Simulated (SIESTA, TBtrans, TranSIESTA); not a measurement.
# Transport through Na chain with one C atom in line (relaxed at zero bias, lead layers held), part 2 of 4

Which level of theory is enough for the transmission of Na chain with one C atom in line (relaxed at zero bias, lead layers held)? The current runs along the third cell vector; the first and last atoms are layers of the leads.

SIESTA 5.4.2, TranSIESTA 5.4.2 and TBtrans 5.4.2; PBE, numerical atomic orbitals (DZP), PseudoDojo norm-conserving files converted to PSML; other levels are named step by step (the session's first sound run).

So far. Step 2 (Relaxing the channel): The path lists 29 of the run's 30 geometries; the energy of the last one is missing from the table. From the first geometry to the last the energy changes by -0.183 eV. Step 3 (One principal layer of the lead): SIESTA lists orbital radii in bohr. The longest on the lead's atoms, 8.81 bohr, is 4.66 Å, so two such orbitals overlap up to 9.32 Å; the nearest atoms of layers two apart are 13.20 Å apart.

## Step 4: The junction at zero bias, case PBE, DZP

This step: PBE, numerical atomic orbitals (DZP), PseudoDojo norm-conserving files converted to PSML; open system by non-equilibrium Green functions (TranSIESTA 5.4.2).

System of this step: Na chain with one C atom in line as built, then relaxed. The cell holds 11 atoms: 10 Na and 1 C. Its edges and angles: a = 9.000 Å, b = 9.000 Å, c = 33.988 Å, α = 90.0°, β = 90.0°, γ = 90.0°. Regions: left electrode layer, 3 atoms (3 Na); scattering region, 5 atoms (4 Na and 1 C); right electrode layer, 3 atoms (3 Na). Vacuum lies along a and b. The structure's axis is c.

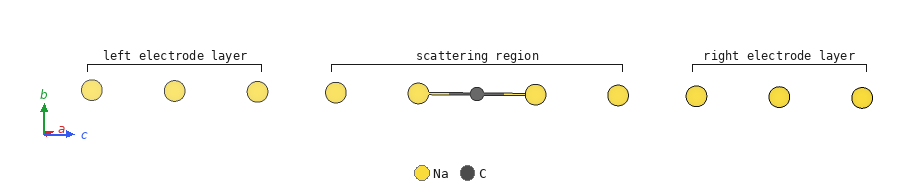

The cell of this step (sodium yellow, carbon dark grey).

Now the junction itself. A periodic cycle gives a start, then the density is found from Green functions with open boundaries, summed on a complex contour that starts below the deepest valence shell.

The input, DEV.fdf:

```
SystemLabel DEV
NumberOfAtoms 11
NumberOfSpecies 2
%block ChemicalSpeciesLabel
  1 11 Na
  2 6 C
%endblock ChemicalSpeciesLabel
LatticeConstant 1.0 Ang
%block LatticeVectors
  9.000000 0.000000 0.000000
  0.000000 9.000000 0.000000
  0.000000 0.000000 33.988400
%endblock LatticeVectors
AtomicCoordinatesFormat Ang
%block AtomicCoordinatesAndAtomicSpecies
  4.500000 4.500000 1.650000 1
  4.500000 4.500000 4.950000 1
  4.500000 4.500000 8.250000 1
  4.500000 4.500000 11.372530 1
  4.500000 4.500000 14.659329 1
  4.500000 4.500000 16.994198 2
  4.500000 4.500000 19.329071 1
  4.500000 4.500000 22.615872 1
  4.500000 4.500000 25.738400 1
  4.500000 4.500000 29.038400 1
  4.500000 4.500000 32.338400 1
%endblock AtomicCoordinatesAndAtomicSpecies
XC.Functional GGA
XC.Authors PBE
PAO.BasisSize DZP
PAO.EnergyShift 0.01 Ry
PAO.SplitNorm 0.15
Mesh.Cutoff 300 Ry
ElectronicTemperature 300 K
Spin non-polarized
MaxSCFIterations 200
SCF.MustConverge true
SCF.DM.Tolerance 0.002
SCF.H.Tolerance 0.03 eV
TS.SCF.DM.Tolerance 0.0001
TS.SCF.H.Tolerance 2.205e-04 Ry
SCF.Mixer.Method Pulay
SCF.Mixer.Weight 0.1
SCF.Mixer.History 10
WriteMullikenPop 1
%block kgrid.MonkhorstPack
  1 0 0 0.0
  0 1 0 0.0
  0 0 5 0.0
%endblock kgrid.MonkhorstPack
%block TS.Elecs
  Left
  Right
%endblock TS.Elecs
%block TS.Elec.Left
  HS ELEC.TSHS
  DM-init bulk
  chemical-potential Left
  semi-inf-direction -A3
  electrode-position 1
  bulk true
  Eta 0.0001 eV
  Out-of-core true
  tbt.Out-of-core false
%endblock TS.Elec.Left
%block TS.Elec.Right
  HS ELEC.TSHS
  DM-init bulk
  chemical-potential Right
  semi-inf-direction +A3
  electrode-position end -1
  bulk true
  Eta 0.0001 eV
  Out-of-core true
  tbt.Out-of-core false
%endblock TS.Elec.Right
%block TS.ChemPots
  Left
  Right
%endblock TS.ChemPots
%block TS.ChemPot.Left
  mu V/2
  contour.eq
    begin
      C-Left
      T-Left
    end
%endblock TS.ChemPot.Left
%block TS.Contour.C-Left
  part circle
  from -80.0 eV + V/2 to -10 kT + V/2
  points 40
  method g-legendre
%endblock TS.Contour.C-Left
%block TS.Contour.T-Left
  part tail
  from prev to inf
  points 10
  method g-fermi
%endblock TS.Contour.T-Left
%block TS.ChemPot.Right
  mu -V/2
  contour.eq
    begin
      C-Right
      T-Right
    end
%endblock TS.ChemPot.Right
%block TS.Contour.C-Right
  part circle
  from -80.0 eV - V/2 to -10 kT - V/2
  points 40
  method g-legendre
%endblock TS.Contour.C-Right
%block TS.Contour.T-Right
  part tail
  from prev to inf
  points 10
  method g-fermi
%endblock TS.Contour.T-Right
TS.Elecs.Neglect.Principal true
TS.Contours.Eq.Pole 2.5 eV
%block TS.Contours.nEq
  neq
%endblock TS.Contours.nEq
%block TS.Contour.nEq.neq
  part line
  from -|V|/2 - 5 kT to |V|/2 + 5 kT
  delta 0.02 eV
  method mid-rule
%endblock TS.Contour.nEq.neq
SaveElectrostaticPotential true
DM.UseSaveDM true
SolutionMethod transiesta
TS.Voltage 0 eV
TS.SCF.dQ.Converge false
TS.Contours.nEq.Eta 0.005 eV
```

On the command line:

```bash
> OMP_NUM_THREADS=1 mpirun -n 4 siesta DEV.fdf > dzp.scf0.out
```

What it wrote:

```text
[set-up: chosen lines alone; mixer, timer, moment and ruler lines and repeats of a warning are left out throughout]
                           *  WELCOME TO SIESTA  *
reinit: Reading from file DEV.fdf
reinit: System Label: DEV
Semicore shell(s) with  8 electrons included in the valence for Na
# WARNING: This information might be incomplete!
siesta: System type = bulk
initatomlists: Number of atoms, orbitals, and projectors:     11   103    88
redata: Spin configuration                          = none
redata: Mesh Cutoff                                 =   300.0000 Ry
redata: Max. number of SCF Iter                     =      200
Total number of electrons:    94.000000
siesta: k-grid: Number of k-points = 3
ts: Voltage                                         =    0.0000 Volts
ts: Electronic temperature                          =  300.000000 K
ts: Solution method                                 =    BTD
ts:           >> Electrodes <<
ts: >> Left
ts:   Semi-infinite direction for electrode         = negative wrt. E3
ts:   Chemical shift                                =    0.000000 eV
ts:   Electronic temperature                        =  300.000000 K
ts:   Bulk H, S in electrode region                 =    T
ts: >> Right
ts:   Semi-infinite direction for electrode         = positive wrt. E3
ts:   Chemical shift                                =    0.000000 eV
ts:   Electronic temperature                        =  300.000000 K
ts:   Bulk H, S in electrode region                 =    T
ts:            >> Residual contour <<
ts:    Number of poles                              =   16
ts:          >> Equilibrium contour <<
 Left principal cell is perfect!
 Right principal cell is perfect!
Attempting to read DM, EDM from TSDE file... Failed...
Attempting to read DM from file... Failed...
transiesta: Initialization run using siesta
InitMesh: MESH = 96 x 96 x 360 = 3317760
InitMesh: Mesh cutoff (required, used) =   300.000   310.060 Ry
[...]
iscf     Eharris(eV)        E_KS(eV)     FreeEng(eV)     dDmax    Ef(eV) dHmax(eV)
   scf:    1   -12387.635641   -12516.757967   -12516.761467  1.283080 -3.049363 60.402739
   scf:    2   -12167.258068   -12488.545306   -12488.547375  1.949601 -1.198835 71.976957
   scf:    3   -12589.789361   -12580.903801   -12580.994448  1.183281 -2.462667  4.884901
   scf:    4   -12574.697085   -12578.914307   -12578.992346  0.320360 -2.577020 11.192163
   scf:    5   -12572.367613   -12579.705669   -12579.779296  0.549385 -2.771926  9.742256
   scf:    6   -12498.937291   -12557.893203   -12557.897238  1.013254 -2.195188 36.194727
   scf:    7   -12566.693307   -12562.434942   -12562.438308  0.108201 -2.280697 32.211074
   scf:    8   -12563.445867   -12579.421573   -12579.502187  1.055133 -2.776906  9.870534
   scf:    9   -12569.134545   -12578.809819   -12578.887527  0.552799 -2.588139 11.991200
   scf:   10   -12574.429945   -12580.267306   -12580.343194  0.501466 -2.788250  7.893051
   scf:   11   -12580.937714   -12581.410645   -12581.497148  0.236643 -2.684467  1.325911
   scf:   12   -12581.348297   -12581.431471   -12581.517321  0.063223 -2.692003  0.953040
   scf:   13   -12580.902987   -12581.225160   -12581.308786  0.066068 -2.720982  3.477528
   scf:   14   -12581.426545   -12581.450595   -12581.537144  0.094747 -2.686915  0.190222
   scf:   15   -12581.451374   -12581.451249   -12581.537727  0.004339 -2.688205  0.036793
   scf:   16   -12581.427281   -12581.443120   -12581.529817  0.015869 -2.686816  0.649322
   scf:   17   -12581.099894   -12581.352781   -12581.437673  0.080142 -2.713077  2.301527
   scf:   18   -12581.483541   -12581.436556   -12581.522561  0.038345 -2.699856  0.896063
   scf:   19   -12581.454968   -12581.450936   -12581.537344  0.019779 -2.693973  0.152571
   scf:   20   -12581.451426   -12581.451238   -12581.537680  0.002187 -2.693349  0.074890
   scf:   21   -12581.451269   -12581.451254   -12581.537699  0.000166 -2.693301  0.067880
   scf:   22   -12581.451265   -12581.451260   -12581.537705  0.000081 -2.693310  0.065271
   scf:   23   -12581.451122   -12581.451279   -12581.537767  0.002551 -2.692618  0.031991
   scf:   24   -12581.451326   -12581.451313   -12581.537787  0.000857 -2.692907  0.000769
SCF Convergence by DM+H criterion
max |DM_out - DM_in|         :     0.0008565122
max |H_out - H_in|      (eV) :     0.0007688411
SCF cycle converged after 24 iterations
[...]
*  WELCOME TO TRANSIESTA  *
[...]
transiesta: Initializing bulk DM in electrodes.
[...]
transiesta: Charge distribution, target =     94.00000
Total charge                  [Q]  :     94.05461
Device                        [D]  :     39.65670
Left                          [E1] :    26.67023
Left                 / device [C1] :     0.36384
Right                         [E2] :    26.67023
Right                / device [C2] :     0.36384
Other                         [O]  :      0.32977
Excess charge                [dQ]  :  5.46101E-02
[... further lines left out ...]
ts-q:    39.877    26.670     0.299    26.670     0.299  0.145E+00
ts-scf:   14   -14716.851213   -14716.555902   -14716.555902  0.070450 -2.692907  0.756352
ts-q:    39.846    26.670     0.299    26.670     0.299  0.114E+00
ts-scf:   15   -14716.398700   -14716.477381   -14716.477381  0.016364 -2.692907  0.221512
ts-q:    39.858    26.670     0.299    26.670     0.299  0.126E+00
ts-scf:   16   -14716.538536   -14716.509705   -14716.509705  0.006328 -2.692907  0.435500
ts-q:    39.843    26.670     0.299    26.670     0.299  0.111E+00
ts-scf:   17   -14716.431023   -14716.469774   -14716.469774  0.006873 -2.692907  0.181048
ts-q:    39.913    26.670     0.299    26.670     0.299  0.181E+00
ts-scf:   18   -14716.741112   -14716.632625   -14716.632625  0.032930 -2.692907  1.381826
ts-q:    39.875    26.670     0.299    26.670     0.299  0.142E+00
ts-scf:   19   -14716.470913   -14716.551158   -14716.551158  0.020870 -2.692907  0.700285
ts-q:    39.827    26.670     0.299    26.670     0.299  0.943E-01
ts-scf:   20   -14716.294895   -14716.427625   -14716.427625  0.030783 -2.692907  0.156106
ts-q:    39.840    26.670     0.299    26.670     0.299  0.108E+00
ts-scf:   21   -14716.496547   -14716.463611   -14716.463611  0.008515 -2.692907  0.079604
ts-q:    39.835    26.670     0.299    26.670     0.299  0.103E+00
ts-scf:   22   -14716.436298   -14716.449701   -14716.449701  0.003161 -2.692907  0.009433
ts-q:    39.836    26.670     0.299    26.670     0.299  0.103E+00
ts-scf:   23   -14716.453281   -14716.451544   -14716.451544  0.000390 -2.692907  0.004040
ts-q:    39.836    26.670     0.299    26.670     0.299  0.103E+00
ts-scf:   24   -14716.450084   -14716.450797   -14716.450797  0.000158 -2.692907  0.000395
ts-q:    39.836    26.670     0.299    26.670     0.299  0.103E+00
ts-scf:   25   -14716.451007   -14716.450908   -14716.450908  0.000060 -2.692907  0.001168
SCF Convergence by DM+H criterion
max |DM_out - DM_in|         :     0.0000600818
max |H_out - H_in|      (eV) :     0.0011678643
     Q(TS) - Q(dev)          :     0.1031510810
SCF cycle converged after 25 iterations
[...]
siesta: E_KS(eV) =           -12581.2051
[...]
Max    0.297269    constrained
[...]
Max    0.297269    constrained
[...]
transiesta: Charge distribution, target =     94.00000
Total charge                  [Q]  :     94.10315
Device                        [D]  :     39.83563
Left                          [E1] :    26.67023
Left                 / device [C1] :     0.29864
Right                         [E2] :    26.67023
Right                / device [C2] :     0.29864
Other                         [O]  :      0.32977
Excess charge                [dQ]  :  1.03151E-01
[...]
siesta: Final energy (eV):
siesta:  Band Struct. =   -2814.521449
siesta:       Kinetic =    7698.043889
siesta:       Hartree =    8978.805438
siesta:         Edftu =       0.000000
siesta:       Eso     =       0.000000
siesta:    Ext. field =       0.000000
siesta:         Exch. =   -1817.632824
siesta:         Corr. =    -101.569758
siesta:     Bulk bias =       0.000000
siesta:   Exch.-corr. =   -1919.202583
siesta:  Ion-electron =  -25992.244668
siesta:       Ion-ion =   -1346.607152
siesta:       Ekinion =       0.000000
siesta: D3 dispersion =       0.000000
siesta:         Total =  -12581.205075
ts:         E-dN  =       0.000000
ts:     Band Stru =   -1136.773818
ts:       Kinetic =    3137.996617
ts:      Ion-elec =  -23567.443228
ts:         Total =  -14716.450908
siesta:         Fermi =      -2.692907
siesta: Atomic forces (eV/Ang):
siesta:      1    0.000000    0.000000   -0.014063
siesta:      2    0.000000    0.000000   -0.120885
siesta:      3    0.000000    0.000000    0.289095
siesta:      4    0.000000    0.000000   -0.297264
siesta:      5    0.000000    0.000000    0.004443
siesta:      6    0.000000    0.000000    0.000018
siesta:      7    0.000000    0.000000   -0.004458
siesta:      8    0.000000    0.000000    0.297269
siesta:      9    0.000000    0.000000   -0.289097
siesta:     10    0.000000    0.000000    0.120885
siesta:     11    0.000000    0.000000    0.014063
siesta: ----------------------------------------
siesta:    Tot    0.000000    0.000000    0.000005
[...]
WARNING: BASIS_ENTHALPY and BASIS_HARRIS_ENTHALPY files are deprecated. They will be removed in future releases.
[...]
Mulliken Atomic Populations:
Atom #   charge [q] valence [e]  Species
     1    -0.000000    9.000000  Na
     2     0.000748    8.999252  Na
     3     0.014814    8.985186  Na
     4    -0.044011    9.044011  Na
     5     0.129997    8.870003  Na
     6    -0.306249    4.306249  C
     7     0.129997    8.870003  Na
     8    -0.044011    9.044011  Na
     9     0.014815    8.985185  Na
    10     0.000748    8.999252  Na
    11     0.000000    9.000000  Na
--------------------
 Total    -0.103151
dhscf: Vacuum level (max, mean) =    0.392227    0.110745 eV
[...]
Job completed
Job completed
```

Run time: 48 s. Hardware: 4 MPI ranks of Arm Neoverse V1, shared host; peak memory 1.2 GiB.

This step gave:

```
orbitals                         : 103
excess charge of the open region : 0.103 e
```

The open region is not held to a fixed charge; it ends 0.10 electron over neutrality, which is much: levels can be shifted.

## Step 5: T(E) at 0 V, case PBE, DZP

This step: PBE, numerical atomic orbitals (DZP), PseudoDojo norm-conserving files converted to PSML; open system by non-equilibrium Green functions (TBtrans 5.4.2).

With the Hamiltonian fixed, the transmission follows on an energy grid along the real axis; no further self-consistency is needed.

The input, TBT.fdf:

```
TS.Voltage 0 eV
%block TBT.k
  1 0 0 0.0
  0 1 0 0.0
  0 0 1 0.0
%endblock TBT.k
%block TBT.Contour.line
  from -2.0125 eV to 2.0125 eV
  delta 0.025 eV
  method mid-rule
%endblock TBT.Contour.line
TBT.T.Bulk true
TBT.DOS.Gf true
TBT.T.Eig 3
TBT.Elecs.Eta 0.0001 eV
TBT.DOS.A true
TBT.Current.Orb true
%include DEV.fdf
```

On the command line:

```bash
> OMP_NUM_THREADS=1 mpirun -n 4 tbtrans TBT.fdf > dzp.tbt0.out
```

What it wrote:

```text
[set-up: chosen lines alone; mixer, timer, moment and ruler lines and repeats of a warning are left out throughout]
                           *  WELCOME TO TBtrans  *
reinit: Reading from file TBT.fdf
reinit: System Label: DEV
tbt: Number of transport k-points = 1
tbt: Electronic temperature (reference)             =  300.0000 K
tbt: No applied bias
tbt:           >> Electrodes <<
tbt: >> Left
tbt:   Chemical shift                               =    0.000000 eV
tbt:   Electronic temperature                       =  300.000000 K
tbt:   Electrode self-energy imaginary Eta          =  0.1000E-03 eV
tbt: >> Right
tbt:   Chemical shift                               =    0.000000 eV
tbt:   Electronic temperature                       =  300.000000 K
tbt:   Electrode self-energy imaginary Eta          =  0.1000E-03 eV
ts:              >> TBtrans contour <<
 Left principal cell is perfect!
 Right principal cell is perfect!
Region (5): [A]-device
  [ 4 -- 8 ]
  [ 1 -- 3 ]
  [ 4 -- 5 ]
  [ 9 -- 11 ]
  [ 7 -- 8 ]
Region (3): [TRI] device region
tbt: [memory] sum of electrode and sparse: 199.535 kB
tbt: Estimated file size of DEV.TBT.nc: 1.314 MB
[...]
Currents (ensure entire Fermi function window):
Left -> Right, V [V] / I [A]:  0.00000     V /  0.00000     A
Left -> Right, V [V] / P [W]:  0.00000     V /  0.00000     W
```

It took 0.76 s on 4 MPI ranks; peak memory 0.22 GiB.

This step gave:

| Quantity | Value |
| --- | --- |
| transmission at the Fermi level | 0.5217 |
| open channels of the lead | 0.9995 |
| conductance | 0.5203 G₀ |
| thermopower | 9.537 μV/K |

One spin; set to 0 where a lead has no channel. The transmission by energy, zero at the Fermi level:

| energy (eV) | transmission |
| --- | --- |
| -2.0000 | 0 |
| -1.7500 | 0 |
| -1.5000 | 0 |
| -1.2500 | 0 |
| -1.0000 | 0 |
| -0.8250 | 0.968 |
| -0.7500 | 0.514 |
| -0.5000 | 0.496 |
| -0.2500 | 0.620 |
| 0.0000 | 0.522 |
| 0.2500 | 0.347 |
| 0.5000 | 0.236 |
| 0.7500 | 0.186 |
| 1.0000 | 0.170 |
| 1.2500 | 0.174 |
| 1.5000 | 0.188 |
| 1.7500 | 0.198 |
| 2.0000 | 0.175 |

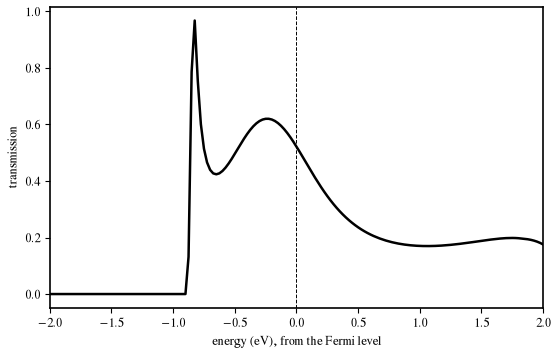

Transmission against energy.

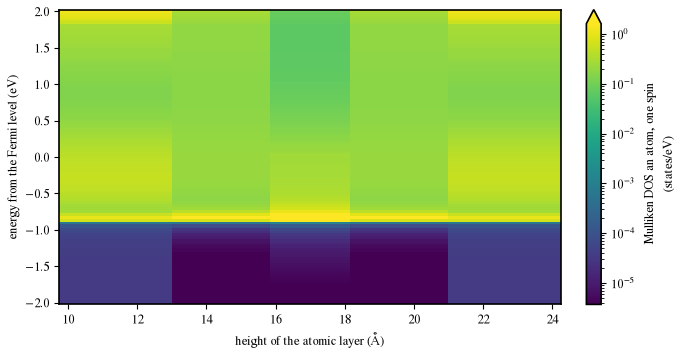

Mulliken DOS an atom, one spin over height of the atomic layer and energy from the Fermi level.

One spin. Open channels of the lead against energy, zero at the Fermi level:

| energy (eV) | open channels of the lead |
| --- | --- |
| -1.0000 | 1.2e-8 |
| -0.7500 | 0.999 |
| -0.5000 | 0.999 |
| -0.2500 | 0.999 |
| 0.0000 | 1.000 |
| 0.2500 | 1.000 |
| 0.5000 | 1.000 |
| 0.7500 | 1.000 |
| 1.0000 | 1.000 |
| 1.2500 | 1.000 |
| 1.5000 | 1.000 |
| 1.7500 | 1.000 |
| 2.0000 | 3.00 |

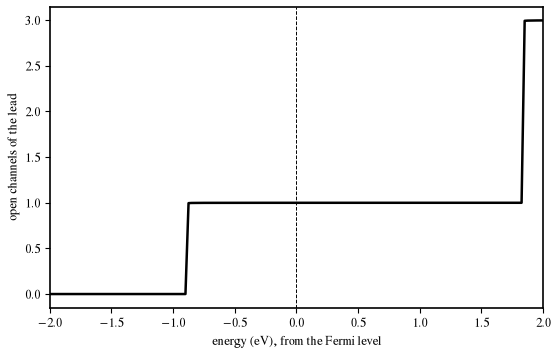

Open channels of the lead against energy.

The density of states, device has structure finer than the step of the table below, so its rows give means over 0.25 eV, whole bins alone (the curve runs from -2 to 2 eV). Peaks (eV: height): -0.850: 11.3.

One spin; device region. Table of density of states, device by energy, zero at the Fermi level; means over each step:

| energy (eV) | density of states, device (states/eV) |
| --- | --- |
| -1.25 | 1.0e-4 |
| -1.00 | 0.212 |
| -0.75 | 4.08 |
| -0.50 | 1.57 |
| -0.25 | 1.73 |
| 0.00 | 1.55 |
| 0.25 | 1.16 |
| 0.50 | 0.865 |
| 0.75 | 0.723 |
| 1.00 | 0.706 |
| 1.25 | 0.775 |
| 1.50 | 0.892 |
| 1.75 | 1.11 |

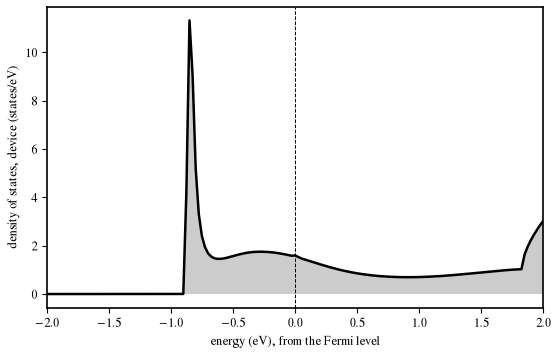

Density of states, device, plotted against energy.

Table of eigenchannel transmission by energy, zero at the Fermi level:

| energy (eV) | channel 1 | channel 2 | channel 3 |
| --- | --- | --- | --- |
| -2.0000 | 5.6e-11 | 6.5e-16 | 5.0e-18 |
| -1.7500 | 5.3e-11 | 7.8e-16 | 7.8e-17 |
| -1.5000 | 5.1e-11 | 3.9e-15 | 4.5e-16 |
| -1.2500 | 5.2e-11 | 1.9e-13 | 5.4e-16 |
| -1.0000 | 3.5e-10 | 2.1e-11 | 5.6e-16 |
| -0.7500 | 0.514 | 5.0e-11 | 3.7e-15 |
| -0.5000 | 0.496 | 4.8e-11 | 1.3e-15 |
| -0.2500 | 0.620 | 4.6e-11 | 5.6e-16 |
| 0.0000 | 0.522 | 4.4e-11 | 2.8e-13 |
| 0.2500 | 0.347 | 4.1e-11 | 7.1e-16 |
| 0.5000 | 0.236 | 3.9e-11 | 8.9e-16 |
| 0.7500 | 0.186 | 3.7e-11 | 7.7e-16 |
| 1.0000 | 0.170 | 3.5e-11 | 7.6e-16 |
| 1.2500 | 0.174 | 3.3e-11 | 4.6e-15 |
| 1.5000 | 0.188 | 3.1e-11 | 8.0e-14 |
| 1.7500 | 0.198 | 2.9e-11 | 1.5e-11 |
| 2.0000 | 0.167 | 0.00418 | 0.00418 |

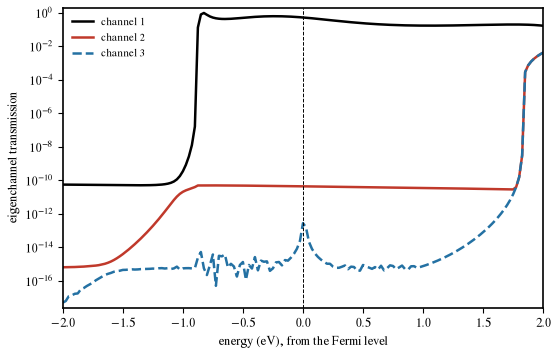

Eigenchannel transmission, plotted against energy.

The conductance is 0.520 G0. At the Fermi level one eigenchannel carries it, with T = 0.52. By hand: With G0 = 2e²/h = 77.48 µS, G = 0.520 × 77.48 µS = 40.3 µS, a resistance of 24.8 kΩ. Mott's formula S = −(π²k²T/3e) d ln T/dE has the factor 7.33 µV/K × eV at 300 K; T(−0.05 eV) = 0.5551 and T(+0.05 eV) = 0.4855 give a slope of -1.34 per eV and S ≈ 9.81 µV/K, against 9.54 from the full integral. The shot noise follows from the channels: F = ΣT(1 − T)/ΣT = 0.250 / 0.522 = 0.48.

## Step 6: The junction at zero bias, case basis TZP

This step: PBE, numerical atomic orbitals (TZP), PseudoDojo norm-conserving files converted to PSML; open system by non-equilibrium Green functions (TranSIESTA 5.4.2).

Changed here: basis TZP. A smaller basis is cheaper as a rule and a larger one more complete; the conductance shows what that is worth. The electrode was run again at this level first.

Edit DEV.fdf of step 4 so:

```diff
@@ -29,3 +29,3 @@
 XC.Authors PBE
-PAO.BasisSize DZP
+PAO.BasisSize TZP
 PAO.EnergyShift 0.01 Ry
```

On the command line:

```bash
> OMP_NUM_THREADS=1 mpirun -n 4 siesta DEV.fdf > tzp.scf0.out
```

What it wrote:

```text
[...]
initatomlists: Number of atoms, orbitals, and projectors:     11   117    88
siesta: k-grid: Number of k-points = 3
ts: Voltage                                         =    0.0000 Volts
Attempting to read DM, EDM from TSDE file... Failed...
Attempting to read DM from file... Failed...
InitMesh: MESH = 96 x 96 x 360 = 3317760
[...]
iscf     Eharris(eV)        E_KS(eV)     FreeEng(eV)     dDmax    Ef(eV) dHmax(eV)
[...]
ts-scf:   23   -14715.455781   -14715.455336   -14715.455336  0.000189 -2.693254  0.005951
[...]
ts-q:    39.835    26.673     0.298    26.673     0.298  0.103E+00
ts-scf:   26   -14715.454759   -14715.454680   -14715.454680  0.000036 -2.693254  0.001013
[...]
SCF Convergence by DM+H criterion
max |DM_out - DM_in|         :     0.0000357050
max |H_out - H_in|      (eV) :     0.0010133647
     Q(TS) - Q(dev)          :     0.1031364620
SCF cycle converged after 26 iterations
Total charge                  [Q]  :     94.10314
Excess charge                [dQ]  :  1.03136E-01
siesta:         Total =  -12581.278232
siesta:         Fermi =      -2.693254
dhscf: Vacuum level (max, mean) =    0.383128    0.105958 eV
Job completed
```

Elapsed: 46 s, on 4 MPI ranks; peak memory 1.2 GiB.

The open region is not held to a fixed charge; it ends 0.10 electron over neutrality, which is much: levels can be shifted.

[end of part 2 of 4]

[Logs are printed without paths, hosts, clocks, repeated set-up lines and the standing remarks that a program may print on its own settings, such as how far it seeks lower states.]

[Hosts, paths, dates, database ids (printed as entryN), source tags and the programs' standing remarks are cut or masked in the printed files.]

[The hand estimate by Mott's formula is printed only where it lies within 25 % of the full integral.]
